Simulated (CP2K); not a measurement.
# CH6O2Si (SMILES C[SiH](O)O): PBE/DZVP-MOLOPT-SR-GTH (core potential)

What is the vertical ionisation energy of CH6O2Si at PBE/DZVP-MOLOPT-SR-GTH (core potential)? 

Program for the calculation: CP2K 2026.2.

## Step 1: The molecule

CH6O2Si: 10 atoms, total charge 0, spin state singlet. As SMILES, `C[SiH](O)O`. The coordinates come from a PBE0-D4/def2-TZVP relaxation. This is one conformer, not always the lowest.

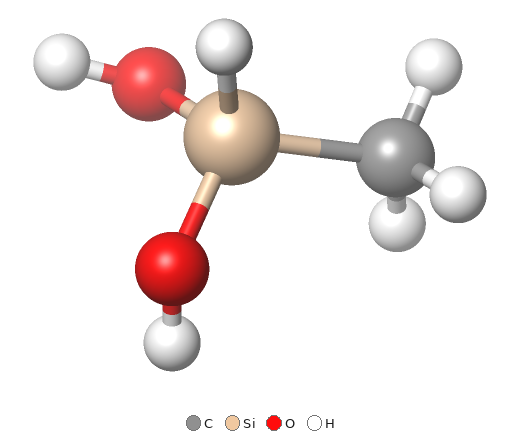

The structure, seen from a chosen angle (carbon grey, silicon light orange, oxygen red, hydrogen white).

## Step 2: The energy at PBE/DZVP-MOLOPT-SR-GTH (core potential)

molecule.xyz

```xyz
10

C     -1.293000     0.347800    -0.146400
Si     0.517500     0.180000     0.206800
O      0.650400    -1.156000     1.160800
O      1.425000     0.058500    -1.161600
H     -1.681100    -0.549800    -0.635600
H     -1.853400     0.489100     0.780800
H     -1.484400     1.203800    -0.797400
H      1.088600     1.369900     0.884700
H      1.521500    -1.366900     1.499800
H      1.192100    -0.627600    -1.788900
```

molecule.inp

```
&GLOBAL
    PROJECT molecule
    RUN_TYPE ENERGY
    PRINT_LEVEL MEDIUM
&END
&FORCE_EVAL
    METHOD QS
    &DFT
        BASIS_SET_FILE_NAME BASIS_MOLOPT
        POTENTIAL_FILE_NAME GTH_POTENTIALS
        ! Quickstep
        &QS
            METHOD GPW
            EPS_DEFAULT 1.0E-10
        &END
        &MGRID
            CUTOFF 400
            REL_CUTOFF 50
            NGRIDS 4
        &END
        ! no periodic images
        &POISSON
            PERIODIC NONE
            POISSON_SOLVER MULTIPOLE
        &END
        ! SCF settings
        &SCF
            SCF_GUESS ATOMIC
            EPS_SCF 1.0E-06
            MAX_SCF 100
            ADDED_MOS 3
            &DIAGONALIZATION
                ALGORITHM STANDARD
            &END
            &MIXING
                METHOD PULAY_MIXING
                ALPHA 0.3
                NBUFFER 8
            &END
        &END
        ! functional
        &XC
            &XC_FUNCTIONAL PBE
            &END
        &END
        &PRINT
            &MOMENTS
                PERIODIC F
                REFERENCE COM
                MAX_MOMENT 1
            &END
            &MO ON
                ENERGIES T
                OCCUPATION_NUMBERS T
                NDIGITS 6
                &EACH
                    QS_SCF 0
                &END
                ADD_LAST NUMERIC
            &END
            &HIRSHFELD OFF
            &END
        &END
    &END
    ! structure
    &SUBSYS
        ! box in angstrom
        &CELL
            ABC 10.4 9.7 10.3
            PERIODIC NONE
        &END
        &TOPOLOGY
            COORD_FILE_NAME molecule.xyz
            COORD_FILE_FORMAT XYZ
            &CENTER_COORDINATES
            &END
        &END
        &KIND C
            BASIS_SET DZVP-MOLOPT-SR-GTH-q4
            POTENTIAL GTH-PBE-q4
        &END
        &KIND Si
            BASIS_SET DZVP-MOLOPT-SR-GTH-q4
            POTENTIAL GTH-PBE-q4
        &END
        &KIND O
            BASIS_SET DZVP-MOLOPT-SR-GTH-q6
            POTENTIAL GTH-PBE-q6
        &END
        &KIND H
            BASIS_SET DZVP-MOLOPT-SR-GTH-q1
            POTENTIAL GTH-PBE-q1
        &END
    &END
&END
```

On the command line:

```console
$ OMP_NUM_THREADS=1 cp2k.psmp -i molecule.inp -o molecule.out
```

The log of the run, shortened:

```text
CP2K| version string:                                       CP2K version 2026.2
[...]
 GLOBAL| Method name                                                        CP2K
[...]
 GLOBAL| Run type                                                         ENERGY
[...]
 DFT| Spin restricted Kohn-Sham (RKS) calculation                            RKS
 DFT| Multiplicity                                                             1
[...]
 DFT| Charge                                                                   0
[...]
 FUNCTIONAL| PBE:
 QS| Method:                                                                 GPW
[...]
 QS| Density cutoff [a.u.]:                                                200.0
[...]
 QS| Relative density cutoff [a.u.]:                                        25.0
[...]
                             - Atoms:                                         10
[...]
                             - Spherical basis functions:                     82
[...]
 Number of electrons:                                                         26
[...]
     1 NoMix/Diag. 0.30E+00    1.8     1.27940621       -44.4565154231 -4.45E+01
[...]
    16 Pulay/Diag. 0.30E+00    2.4     0.00000095       -45.3202343548  6.18E-06
  *** SCF run converged in    16 steps ***
[...]
  Overlap energy of the core charge distribution:               0.00000095740018
  Self energy of the core charge distribution:               -115.10825826612033
  Core Hamiltonian energy:                                     33.44122171088705
  Hartree energy:                                              48.57822213391650
  Exchange-correlation energy:                                -12.23142089091029
  Total energy:                                               -45.32023435482689
[...]
                     Mulliken Population Analysis
 #  Atom  Element  Kind  Atomic population                           Net charge
       1     C        1          4.406999                             -0.406999
       2     Si       2          3.426785                              0.573215
       3     O        3          6.380392                             -0.380392
       4     O        3          6.378297                             -0.378297
       5     H        4          0.914807                              0.085193
       6     H        4          0.914233                              0.085767
       7     H        4          0.914995                              0.085005
       8     H        4          0.954067                              0.045933
       9     H        4          0.855194                              0.144806
      10     H        4          0.854231                              0.145769
 # Total charge                             26.000000                 -0.000000
[...]
  Dipole moment [Debye]
    X= -0.1722176E+00 Y= -0.6871026E+00 Z= -0.3786914E+00  Total=      0.8032285
 ENERGY| Total FORCE_EVAL ( QS ) energy [hartree]            -45.320234354826894
[...]
```

It took 38 s on 1 thread of Intel Xeon Platinum 8175M at 2.50GHz (Skylake/Cascade Lake), shared host; peak memory 1.3 GiB.

## Step 3: The doublet cation at the same level

mol.inp

```
&GLOBAL
  PROJECT mol
  RUN_TYPE ENERGY
  PRINT_LEVEL MEDIUM
&END GLOBAL
&FORCE_EVAL
  METHOD QUICKSTEP
  &DFT
    BASIS_SET_FILE_NAME BASIS_MOLOPT
    POTENTIAL_FILE_NAME GTH_POTENTIALS
    CHARGE 1
    MULTIPLICITY 2
    SPIN_POLARIZED T
    &QS
      METHOD GPW
      EPS_DEFAULT 1.0E-10
    &END QS
    &MGRID
      CUTOFF 400
      REL_CUTOFF 50
      NGRIDS 4
    &END MGRID
    &POISSON
      PERIODIC NONE
      POISSON_SOLVER MULTIPOLE
    &END POISSON
    &SCF
      SCF_GUESS ATOMIC
      EPS_SCF 1.0E-05
      MAX_SCF 40
      &OT ON
        MINIMIZER DIIS
        PRECONDITIONER FULL_ALL
      &END OT
      &OUTER_SCF
        EPS_SCF 1.0E-05
        MAX_SCF 2
      &END OUTER_SCF
    &END SCF
    &XC
      &XC_FUNCTIONAL PBE
      &END XC_FUNCTIONAL
    &END XC
    &PRINT
      &MOMENTS
        PERIODIC F
        REFERENCE COM
        MAX_MOMENT 1
      &END MOMENTS
      &MO_CUBES
        NLUMO 2
        NHOMO -1
        WRITE_CUBE F
      &END MO_CUBES
      &HIRSHFELD OFF
      &END HIRSHFELD
    &END PRINT
  &END DFT
  &SUBSYS
    &CELL
      ABC [angstrom] 10.4 9.7 10.3
      PERIODIC NONE
    &END CELL
    &COORD
      C      4.072950     5.196300     5.148150
      Si     5.883450     5.028500     5.501350
      O      6.016350     3.692500     6.455350
      O      6.790950     4.907000     4.132950
      H      3.684850     4.298700     4.658950
      H      3.512550     5.337600     6.075350
      H      3.881550     6.052300     4.497150
      H      6.454550     6.218400     6.179250
      H      6.887450     3.481600     6.794350
      H      6.558050     4.220900     3.505650
    &END COORD
    &KIND C
      BASIS_SET DZVP-MOLOPT-SR-GTH-q4
      POTENTIAL GTH-PBE-q4
    &END KIND
    &KIND Si
      BASIS_SET DZVP-MOLOPT-SR-GTH-q4
      POTENTIAL GTH-PBE-q4
    &END KIND
    &KIND O
      BASIS_SET DZVP-MOLOPT-SR-GTH-q6
      POTENTIAL GTH-PBE-q6
    &END KIND
    &KIND H
      BASIS_SET DZVP-MOLOPT-SR-GTH-q1
      POTENTIAL GTH-PBE-q1
    &END KIND
  &END SUBSYS
&END FORCE_EVAL
```

On the command line:

```console
$ OMP_NUM_THREADS=1 cp2k.psmp mol.inp > mol.out
```

The log of the run, shortened:

```text
CP2K| version string:                                       CP2K version 2026.2
[...]
 GLOBAL| Method name                                                        CP2K
[...]
 GLOBAL| Run type                                                         ENERGY
[...]
 DFT| Spin unrestricted (spin-polarized) Kohn-Sham calculation               UKS
 DFT| Multiplicity                                                             2
[...]
 DFT| Charge                                                                   1
[...]
 FUNCTIONAL| PBE:
 QS| Method:                                                                 GPW
[...]
 QS| Density cutoff [a.u.]:                                                200.0
[...]
 QS| Relative density cutoff [a.u.]:                                        25.0
[...]
                             - Atoms:                                         10
[...]
                             - Spherical basis functions:                     82
[...]
 Number of electrons:                                                         13
[...]
     1 OT DIIS     0.15E+00    3.5     0.09675313       -41.9012360802 -4.19E+01
[...]
    34 OT DIIS     0.15E+00    3.5     0.00000649       -44.9422786872 -1.48E-07
  *** SCF run converged in    34 steps ***
[...]
  Overlap energy of the core charge distribution:               0.00000095740018
  Self energy of the core charge distribution:               -115.10825826612033
  Core Hamiltonian energy:                                     33.07954967801578
  Hartree energy:                                              48.95023425163167
  Exchange-correlation energy:                                -11.86380530812596
  Total energy:                                               -44.94227868719867
[...]
  Dipole moment [Debye]
    X= -0.7275776E+00 Y=  0.1319150E+00 Z= -0.2021577E+00  Total=      0.7665758
[...]
 HOMO - LUMO gap [eV] :    0.497549
 ENERGY| Total FORCE_EVAL ( QS ) energy [hartree]            -44.942278687198666
[...]
```

Wall time 4.7 min (1 thread of Intel Xeon Platinum 8175M at 2.50GHz (Skylake/Cascade Lake), shared host); peak memory 1 GiB.

## Step 4: What came out

Level: PBE/DZVP-MOLOPT-SR-GTH (core potential).

```
                                          quantity         value
                     singlet CH6O2Si: total energy  -45.32023 Eh
                    singlet CH6O2Si: dipole moment        0.80 D
                      singlet CH6O2Si: HOMO energy      -7.06 eV
                      singlet CH6O2Si: LUMO energy       0.95 eV
                    singlet CH6O2Si: HOMO–LUMO gap       8.01 eV
                      doublet cation: total energy  -44.94228 Eh
doublet cation: HOMO energy (highest over α and β)     -14.01 eV
 doublet cation: LUMO energy (lowest over α and β)     -13.51 eV
                              doublet cation: ⟨S²⟩         0.753
vertical ionisation energy (to the doublet cation)     10.285 eV
```

In words: Removing an electron at fixed nuclei costs 10.28 eV (237 kcal/mol). The negative HOMO energy of the first species, 7.06 eV, lies 3.23 eV below that difference.
